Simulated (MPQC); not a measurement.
# AlHClF (SMILES [F][AlH][Cl]): levels of theory compared

We compute a comparison of 4 runs (HF/STO-3G, HF/3-21G, HF/def2-SVP, PBE0/def2-SVP) of AlHClF. 

The results are computed with MPQC 2.3.1.

**1. The system as given**

The species is AlHClF (4 atoms), meant as a singlet with charge 0. SMILES: `[F][AlH][Cl]`. Geometry: a GFN2-xTB relaxation, a rough one for these elements and not checked as a minimum.

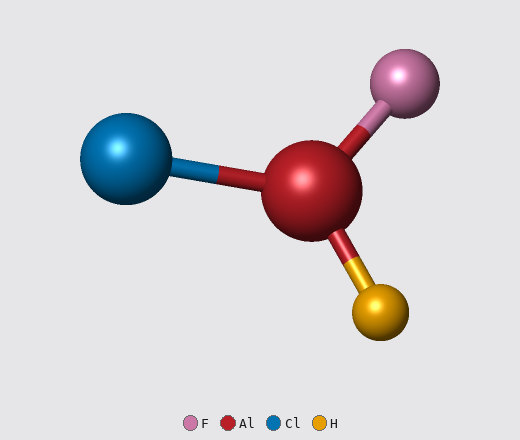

The structure, seen from a chosen angle (fluorine pink, aluminium red, chlorine blue, hydrogen amber).

**2. Energy and gradient at HF/STO-3G (run 1)**

mol.in

```
% AlClFH
molecule<Molecule>: (
   symmetry = c1
   unit = angstrom
   { atoms geometry } = {
      F  [ 0.511540 -0.961280 1.247950 ]
      Al [ 0.062570 0.041320 0.018420 ]
      Cl [ -1.614690 -0.246020 -1.063620 ]
      H  [ 1.040570 1.165980 -0.202740 ]
   }
)
basis<GaussianBasisSet>: (
   name = "STO-3G"
   molecule = $:molecule
   basisdir = "."
   puream = yes
)
mpqc: (
   checkpoint = no
   savestate = no
   restart = no
   do_energy = yes
   do_gradient = yes
   optimize = no
   mole<CLHF>: (
      molecule = $:molecule
      basis = $:basis
      total_charge = 0
      memory = 1000000000
      print_evals = yes
      print_npa = yes
      maxiter = 120
      value_accuracy = 1e-08
      guess_wavefunction<CLHF>: (
         molecule = $:molecule
         total_charge = 0
         memory = 1000000000
         value_accuracy = 1e-3
         basis<GaussianBasisSet>: (
            name = "STO-2G"
            molecule = $:molecule
         )
      )
   )
)
```

The basis set STO-3G is read from a file made from the Basis Set Exchange's data (not shown).

On the command line:

```console
$ mpqc mol.in > mol.out
```

The log of the run:

```text
MPQC: Massively Parallel Quantum Chemistry
[...]
      CLSCF::init: total charge = 0
[...]
      nbasis = 24
[...]
      iter     1 energy = -769.5833353653 delta = 5.15756e-01
[...]
  LUMO is    21   A =   0.305252
  total scf energy = -792.3401280958
[...]
Value of the MolecularEnergy: -792.3401280958
  Gradient of the MolecularEnergy:
      1    0.0192369758
      2   -0.0163299482
      3    0.0291572338
      4   -0.0583990296
      5   -0.0010730661
      6   -0.0443425174
      7    0.0203545319
      8    0.0051490577
      9    0.0114766087
     10    0.0188075219
     11    0.0122539566
     12    0.0037086750
[...]
      symmetry = c1
[...]
```

Run time: 0.22 s. Hardware: 1 thread of Arm Neoverse V2, shared host.

**3. Energy and gradient at HF/3-21G (run 2)**

input.in

```
% AlClFH
molecule<Molecule>: (
   symmetry = c1
   unit = angstrom
   { atoms geometry } = {
      F  [ 0.511540      -0.961280       1.247950 ]
      Al [ 0.062570       0.041320       0.018420 ]
      Cl [ -1.614690      -0.246020      -1.063620 ]
      H  [ 1.040570       1.165980      -0.202740 ]
   }
)
basis<GaussianBasisSet>: (
   name = "3-21G"
   molecule = $:molecule
   basisdir = "."
   puream = yes
)
mpqc: (
   checkpoint = no
   savestate = no
   restart = no
   do_energy = yes
   do_gradient = yes
   optimize = no
   mole<CLHF>: (
      molecule = $:molecule
      basis = $:basis
      total_charge = 0
      memory = 1000000000
      print_evals = yes
      print_npa = yes
      maxiter = 120
      value_accuracy = 1e-08
      guess_wavefunction<CLHF>: (
         molecule = $:molecule
         total_charge = 0
         memory = 1000000000
         value_accuracy = 1e-3
         basis<GaussianBasisSet>: (
            name = "STO-3G"
            molecule = $:molecule
         )
      )
   )
)
```

The basis set 3-21G is read from a file made from the Basis Set Exchange's data (not shown).

On the command line:

```console
$ mpqc input.in > input.out
```

The log of the run:

```text
MPQC: Massively Parallel Quantum Chemistry
[...]
      CLSCF::init: total charge = 0
[...]
      nbasis = 24
[...]
      iter     1 energy = -791.4931114120 delta = 5.13852e-01
[...]
  LUMO is    21   A =   0.054296
  total scf energy = -797.4981975786
[...]
Value of the MolecularEnergy: -797.4981975786
  Gradient of the MolecularEnergy:
      1    0.0063390350
      2    0.0044709214
      3    0.0008362188
      4   -0.0505582724
      5    0.0027915358
      6   -0.0420421095
      7    0.0554237370
      8    0.0112180550
      9    0.0340356414
     10   -0.0112044995
     11   -0.0184805121
     12    0.0071702493
[...]
      symmetry = c1
[...]
```

Run time: 0.52 s. Hardware: 1 thread of Arm Neoverse V2, shared host.

Run 3 isn't shown in full; the table further down has it.

**4. Energy and gradient at PBE0/def2-SVP (run 4)**

run.in

```
% AlClFH
molecule<Molecule>: (
  symmetry = c1
  unit = angstrom
  { atoms geometry } = {
    F  [ 0.511540 -0.961280 1.247950 ]
    Al [ 0.062570 0.041320 0.018420 ]
    Cl [ -1.614690 -0.246020 -1.063620 ]
    H  [ 1.040570 1.165980 -0.202740 ]
  }
)
basis<GaussianBasisSet>: (
  name = "def2-SVP"
  molecule = $:molecule
  basisdir = "."
  puream = yes
)
mpqc: (
  checkpoint = no
  savestate = no
  restart = no
  do_energy = yes
  do_gradient = yes
  optimize = no
  mole<CLKS>: (
    molecule = $:molecule
    basis = $:basis
    total_charge = 0
    memory = 1000000000
    print_evals = yes
    print_npa = yes
    maxiter = 120
    value_accuracy = 1e-08
    functional<SumDenFunctional>: (
      a0 = 0.25
      coefs = [ 0.75 1 ]
      funcs: [ <PBEXFunctional>: () <PBECFunctional>: () ]
    )
    integrator<RadialAngularIntegrator>: ( grid = xfine )
    guess_wavefunction<CLHF>: (
      molecule = $:molecule
      total_charge = 0
      memory = 1000000000
      value_accuracy = 1e-3
      basis<GaussianBasisSet>: (
        name = "STO-3G"
        molecule = $:molecule
      )
    )
  )
)
```

The basis set def2-SVP is read from a file made from the Basis Set Exchange's data (not shown).

On the command line:

```console
$ mpqc run.in > run.out
```

The log of the run:

```text
MPQC: Massively Parallel Quantum Chemistry
[...]
      CLSCF::init: total charge = 0
[...]
      nbasis = 24
[...]
      iter     1 energy = -791.4931114120 delta = 5.13852e-01
[...]
  Integrated electron density error = -0.003441429392
  iter     1 energy = -802.0702101314 delta = 2.09932e-01
  Integrated electron density error = 0.000048035132
  iter     2 energy = -802.1905618973 delta = 4.42368e-02
[...]
  Integrated electron density error = 0.000005580594
  iter    11 energy = -802.5403983924 delta = 4.47252e-07
  Integrated electron density error = 0.000005580601
  iter    12 energy = -802.5403983924 delta = 6.66504e-08
  Integrated electron density error = 0.000005580601
  iter    13 energy = -802.5403983925 delta = 1.36582e-08
[...]
  LUMO is    21   A =  -0.031957
  total scf energy = -802.5403983925
[...]
  Integrated electron density error = 0.000005574092
  Total Gradient:
[...]
Value of the MolecularEnergy: -802.5403983925
  Gradient of the MolecularEnergy:
      1    0.0030279043
      2    0.0073954436
      3   -0.0043016606
      4   -0.0157192414
      5    0.0035123871
      6   -0.0150600312
      7    0.0232142536
      8    0.0053681870
      9    0.0135598120
     10   -0.0105229165
     11   -0.0162760176
     12    0.0058018799
[...]
        symmetry = c1
[...]
```

Run time: 13 s. Hardware: 1 thread of Arm Neoverse V2, shared host; peak memory 0.13 GiB.

**5. All runs side by side**

| run | level | starting guess | integration grid | energy (Eh) | HOMO energy (eV) | LUMO energy (eV) | HOMO–LUMO gap (eV) | wall time |
| --- | --- | --- | --- | --- | --- | --- | --- | --- |
| 1 | HF/STO-3G | STO-2G | – | -792.340128 | -9.96 | 8.31 | 18.26 | 0.22 s |
| 2 | HF/3-21G | STO-3G | – | -797.498198 | -12.92 | 1.48 | 14.40 | 0.52 s |
| 3 | HF/def2-SVP | MINI (Huzinaga) | – | -801.277523 | -12.89 | 1.91 | 14.79 | 1.7 s |
| 4 | PBE0/def2-SVP | STO-3G | xfine | -802.540398 | -9.49 | -0.87 | 8.62 | 13 s |

**6. Results**

| quantity | value |
| --- | --- |
| run 4: total energy | -802.54040 Eh |
| run 4: HOMO energy | -9.49 eV |
| run 4: LUMO energy | -0.87 eV |
| run 4: HOMO–LUMO gap | 8.62 eV |
| run 4: largest force on an atom | 1.410 eV/Å |

**Reading.** The HOMO–LUMO gap runs from 8.62 eV (PBE0/def2-SVP) to 18.26 eV (HF/STO-3G). The two ends differ in method and basis. In run 1 the basis is minimal, so the values are rough. All runs together took 15 s, the longest 13 s.
